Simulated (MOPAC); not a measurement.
# CH3FO3 (SMILES OC(O)(O)F): a chain of runs, part 2 of 2

MOPAC 23.2.5.

## 5. Base: a saddle-point search at AM1 (run 4)

ch3fo3.mop

```
am1 gnorm=0.1 ts cycles=150 aux(precision=9) threads=1
CH3FO3 ts

O     -1.288114 1     0.443511 1    -0.262711 1
C      0.047316 1     0.158339 1    -0.185072 1
O      0.787068 1     0.956207 1     0.588526 1
O      0.262090 1    -1.196359 1    -0.157936 1
F      0.630914 1     0.672399 1    -1.424339 1
H     -1.736035 1    -0.306942 1    -0.676383 1
H      1.206874 1     1.456929 1    -0.628566 1
H      1.001977 1    -1.383170 1     0.436729 1
```

The run is started by

```sh
mopac ch3fo3.mop
```

ch3fo3.out:

```text
MOPAC v23.2.5
AM1 CALCULATION RESULTS
[...]
 *  GNORM      - EXIT WHEN GRADIENT NORM DROPS BELOW 0.100
[...]
           Empirical Formula: C H3 O3 F  =     8 atoms
      MOLECULAR POINT GROUP   :   C1
[...]
 CYCLE:     1 TIME:   0.023 TIME LEFT:  2.00D  GRAD.:    42.020 HEAT: -164.9546
[...]
 CYCLE:    10 TIME:   0.000 TIME LEFT:  2.00D  GRAD.:     0.099 HEAT: -164.3687
[...]
     SCF FIELD WAS ACHIEVED
[...]
          FINAL HEAT OF FORMATION =       -164.36868 KCAL/MOL =    -687.71855 KJ/MOL
          COSMO AREA              =         93.96 SQUARE ANGSTROMS
          COSMO VOLUME            =         76.60 CUBIC ANGSTROMS
          GRADIENT NORM           =          0.09854          =       0.03484 PER ATOM
          IONIZATION POTENTIAL    =         11.761455 EV
          HOMO LUMO ENERGIES (EV) =        -11.761  1.783
          NO. OF FILLED LEVELS    =         16
          MOLECULAR WEIGHT        =         82.0313         POINT GROUP:  C1
[...]
                             CARTESIAN COORDINATES
   1    O       -1.299534451     0.440906932    -0.285556846
   2    C        0.034627457     0.169670045    -0.186244101
   3    O        0.774613110     0.949345080     0.593525235
   4    O        0.256643741    -1.185839001    -0.165707514
   5    F        0.654308812     0.684873373    -1.416070660
   6    H       -1.764397554    -0.373181633    -0.537525056
   7    H        1.278465353     1.406928894    -0.666454367
   8    H        1.017802812    -1.364404085     0.405975990
           Empirical Formula: C H3 O3 F  =     8 atoms
      MOLECULAR POINT GROUP   :   C1
[...]
              NET ATOMIC CHARGES AND DIPOLE CONTRIBUTIONS
  ATOM NO.   TYPE          CHARGE      No. of ELECS.   s-Pop       p-Pop
    1          O          -0.291211        6.2912     1.86266     4.42856
    2          C           0.450127        3.5499     1.19687     2.35300
    3          O          -0.556408        6.5564     1.92609     4.63032
    4          O          -0.361611        6.3616     1.86283     4.49878
    5          F          -0.158231        7.1582     1.91766     5.24057
    6          H           0.248840        0.7512     0.75116
    7          H           0.407263        0.5927     0.59274
    8          H           0.261232        0.7388     0.73877
 DIPOLE           X         Y         Z       TOTAL
 POINT-CHG.     0.548    -0.654    -1.662     1.868
 HYBRID         0.391    -0.463    -0.108     0.615
 SUM            0.940    -1.116    -1.770     2.294
[...]
 * JOB ENDED NORMALLY *
[...]
```

It took 0.08 s on 1 thread of Arm Neoverse V2, shared host.

Step by step:

| step | energy from the first frame kept (eV) | largest force (eV/Å) |
| --- | --- | --- |
| 0 | 0.0000 | 1.3428 |
| 1 | 0.0293 | 0.0795 |
| 2 | 0.0266 | 0.2420 |
| 3 | 0.0258 | 0.0338 |
| 4 | 0.0257 | 0.1222 |
| 5 | 0.0255 | 0.0158 |
| 6 | 0.0255 | 0.0301 |
| 7 | 0.0254 | 0.0064 |
| 8 | 0.0254 | 0.0064 |
| 9 | 0.0254 | 0.0022 |

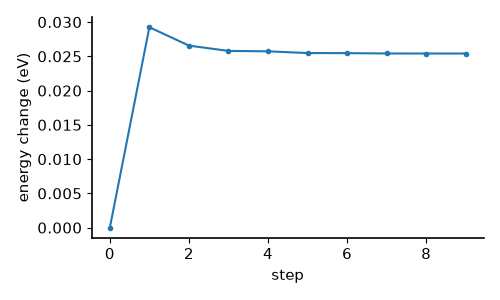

Energy along the run.

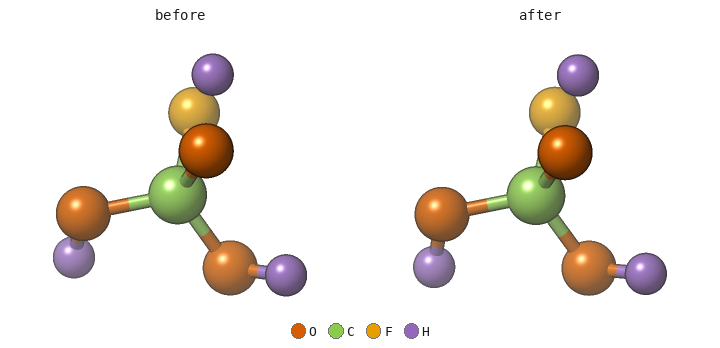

Before and after, at one scale.

After the run. Bond lengths: O1–C2 1.365 Å, C2–O3 1.328 Å, C2–O4 1.374 Å, C2–F5 1.470 Å, O1–H6 0.971 Å, O4–H8 0.969 Å. Angles: O1–C2–O3 118.1°, O1–C2–O4 110.8°, O1–C2–F5 106.3°, O3–C2–O4 118.7°, O3–C2–F5 92.9°, O4–C2–F5 106.9°, C2–O1–H6 108.7°, C2–O4–H8 108.5°. A long bond or contact: O3–H7 1.432 Å.

## 6. Base: the harmonic vibrations at AM1 (run 5)

job.mop

```
AM1 THERMO FORCE THREADS=1 AUX(PRECISION=6)
frequencies of CH3FO3

O -1.299534 1 0.440907 1 -0.285557 1
C 0.034627 1 0.169670 1 -0.186244 1
O 0.774613 1 0.949345 1 0.593525 1
O 0.256644 1 -1.185839 1 -0.165708 1
F 0.654309 1 0.684873 1 -1.416071 1
H -1.764398 1 -0.373182 1 -0.537525 1
H 1.278465 1 1.406929 1 -0.666454 1
H 1.017803 1 -1.364404 1 0.405976 1
```

The run is started by

```sh
mopac job.mop
```

job.out:

```text
MOPAC v23.2.5
AM1 CALCULATION RESULTS
[...]
           Empirical Formula: C H3 O3 F  =     8 atoms
      MOLECULAR POINT GROUP   :   C1
[...]
 DIPOLE           X         Y         Z       TOTAL
 POINT-CHG.     0.545    -1.486    -0.994     1.868
 HYBRID         0.466    -0.382     0.125     0.615
 SUM            1.011    -1.867    -0.868     2.294
          GRADIENT NORM =   0.11610
[...]
         ENERGY IS NOT MEANINGFULL. ZERO POINT ENERGY PRINTED
[...]
 FREQUENCY         -2371.83         F 5 -- H 7         -51.1% (-94.6%)     75.9%
[...]
 FREQUENCY           301.51         O 1 -- H 6         +41.6% ( 88.5%)      0.5%
[...]
 FREQUENCY          1714.37         O 3 -- H 7         +24.4% ( 73.9%)     12.2%
[...]
 FREQUENCY          1964.43         O 3 -- H 7         +22.6% ( 66.9%)     85.2%
[...]
 FREQUENCY          3430.98         O 1 -- H 6         +99.4% ( 99.9%)     99.9%
[...]
 FREQUENCY          3447.48         O 4 -- H 8         +99.4% ( 99.9%)     99.9%
[...]
   TEMP. (K)   PARTITION FUNCTION   H.O.F.    ENTHALPY  HEAT CAPACITY ENTROPY
                                   KCAL/MOL   CAL/MOLE    CAL/K/MOL  CAL/K/MOL
 298.00  VIB.     0.2936D+01                  1330.6115    10.8852     6.6056
         ROT.     0.6657D+05                   888.2803     2.9808    25.0506
         INT.     0.1954D+06                  2218.8918    13.8660    31.6561
         TRA.     0.7183D+27                  1480.4672     4.9680    39.1254
         TOT.                     -164.369    3699.3590    18.8340    70.7815
 200.00  VIB.     0.1512D+01                   454.5045     6.8283     3.0942
         ROT.     0.3660D+05                   596.1613     2.9808    23.8619
[...]
           FORCE CONSTANT IN CARTESIAN COORDINATES (Millidynes/A)
    ATOM   CHEMICAL       X               Y               Z
   NUMBER   SYMBOL  FORCE CONSTANT  FORCE CONSTANT  FORCE CONSTANT
      1       O       10.574290        6.412379        1.950284
      2       C       13.783460       13.195367        8.119791
      3       O        2.999026       10.297928        1.661584
      4       O        6.924395        6.990070        4.804755
      5       F        0.904199        1.367031        6.159559
      6       H        1.918580        4.860041        1.052288
      7       H        0.694681       -1.415963       -0.010250
      8       H        4.860569        1.320894        1.620019
[...]
 * JOB ENDED NORMALLY *
[...]
```

It took 0.12 s on 1 thread of Arm Neoverse V2, shared host.

## 7. Base: a reaction path at AM1 (path step 0.1 angstrom) (run 6)

calc.mop

```
AM1 X-PRIORITY=0.1 IRC=1* CYCLES=60 AUX(PRECISION=6) THREADS=1
CH3FO3, AM1

O -1.299534 1 0.440907 1 -0.285557 1
C 0.034627 1 0.169670 1 -0.186244 1
O 0.774613 1 0.949345 1 0.593525 1
O 0.256644 1 -1.185839 1 -0.165708 1
F 0.654309 1 0.684873 1 -1.416071 1
H -1.764398 1 -0.373182 1 -0.537525 1
H 1.278465 1 1.406929 1 -0.666454 1
H 1.017803 1 -1.364404 1 0.405976 1
```

The run is started by

```sh
mopac calc.mop
```

calc.out:

```text
MOPAC v23.2.5
AM1 CALCULATION RESULTS
[...]
          CARTESIAN COORDINATES
    NO.       ATOM           X           Y           Z
     1         O         -1.2995      0.4409     -0.2856
     2         C          0.0346      0.1697     -0.1862
     3         O          0.7746      0.9493      0.5935
     4         O          0.2566     -1.1858     -0.1657
     5         F          0.6543      0.6849     -1.4161
     6         H         -1.7644     -0.3732     -0.5375
     7         H          1.2785      1.4069     -0.6665
     8         H          1.0178     -1.3644      0.4060
           Empirical Formula: C H3 O3 F  =     8 atoms
      MOLECULAR POINT GROUP   :   C1
[...]
 DIPOLE           X         Y         Z       TOTAL
 POINT-CHG.     0.545    -1.486    -0.994     1.868
 HYBRID         0.466    -0.382     0.125     0.615
 SUM            1.011    -1.867    -0.869     2.294
          GRADIENT NORM =   0.16505
[...]
     POINT   POTENTIAL  +  ENERGY LOST   =   TOTAL      ERROR    REF%   MOVEMENT
       1    -164.36868      0.00000       -164.36868   0.00000     1   %  0.0000
[...]
     POINT   POTENTIAL  +  ENERGY LOST   =   TOTAL      ERROR    REF%   MOVEMENT
       1    -164.36868      0.00000       -164.36868   0.00000     1   %  0.0000
[...]
 * JOB ENDED NORMALLY *
[...]
```

Run time: 4.5 s. Hardware: 1 thread of Arm Neoverse V2, shared host.

Steps, from the record of the run:

| step | energy from the first frame kept (eV) |
| --- | --- |
| 0 | 0.0000 |
| 4 | 0.0049 |
| 8 | 0.0242 |
| 12 | 0.0614 |
| 16 | 0.1087 |
| 20 | 0.1909 |
| 24 | 0.3916 |
| 28 | 0.8983 |
| 32 | 2.2321 |
| 36 | 2.8111 |
| 40 | 1.5915 |
| 44 | 1.0285 |
| 48 | 0.8585 |
| 52 | 0.8013 |
| 56 | 0.7824 |
| 60 | 0.6912 |
| 64 | 0.4548 |
| 68 | 0.2728 |
| 72 | 0.2071 |
| 76 | 0.1872 |
| 80 | 0.1764 |
| 84 | 0.1666 |
| 88 | 0.1578 |
| 92 | 0.1500 |
| 94 | 0.1465 |

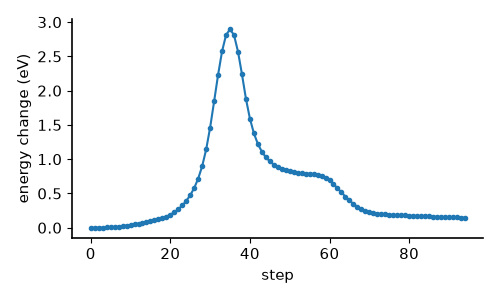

Energy along the run.

## 8. Outcome

What follows sums up all 2 parts.

| quantity | value |
| --- | --- |
| run 1, AM1: dipole moment | 1.24 D |
| run 1, AM1: HOMO energy | -13.12 eV |
| run 1, AM1: LUMO energy | 1.92 eV |
| run 1, AM1: HOMO–LUMO gap | 15.04 eV |
| run 1, AM1: heat of formation | -231.2 kcal/mol |
| base, run 2: dipole moment | 1.36 D |
| base, run 2: HOMO energy | -12.22 eV |
| base, run 2: LUMO energy | 1.17 eV |
| base, run 2: HOMO–LUMO gap | 13.39 eV |
| base, run 2: heat of formation | -229.4 kcal/mol |
| run 3, AM1: dipole moment | 2.13 D |
| run 3, AM1: HOMO energy | -11.96 eV |
| run 3, AM1: LUMO energy | 1.76 eV |
| run 3, AM1: HOMO–LUMO gap | 13.72 eV |
| run 3, AM1: heat of formation | -165.1 kcal/mol |
| base, run 4: dipole moment | 2.29 D |
| base, run 4: HOMO energy | -11.76 eV |
| base, run 4: LUMO energy | 1.78 eV |
| base, run 4: HOMO–LUMO gap | 13.54 eV |
| base, run 4: heat of formation | -164.4 kcal/mol |
| base, run 5: heat of formation | -164.4 kcal/mol |
| base, run 5: lowest harmonic wavenumber | 2372i cm⁻¹ (imaginary) |
| base, run 5: highest harmonic wavenumber | 3447 cm⁻¹ |
| base, run 6: heat of formation | -164.4 kcal/mol |

**Reading.** The optimisation (run 1, AM1) took 99 steps and changed the energy by -0.308 eV. The optimisation (base, run 2) took 154 steps and changed the energy by -9.646 eV. Bonds broke or formed on the way. 1 mode is imaginary (lowest 2372i cm⁻¹): a first-order saddle point.
